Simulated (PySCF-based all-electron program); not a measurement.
```xyz
5
charge 0, multiplicity 2
C     0.0656   -0.0545    0.0384
S     0.0504   -0.0301    1.8311
H     1.0172   -0.0229   -0.3705
H    -0.5682    0.9611   -0.3681
H    -0.5680   -0.9813   -0.4328
```

Geometry: a fixed input geometry, not necessarily a minimum.

Describe the molecule in this file.

It has 5 atoms: 1 carbon, 3 hydrogen and 1 sulfur (CH3S). SMILES: `C[S]`. It is an open-shell species. Coordination: 1 C tetrahedral.

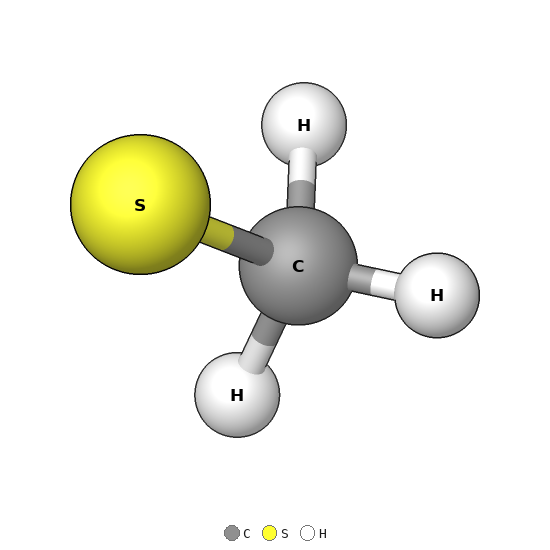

The picture comes from a calculation with PySCF-based all-electron program.
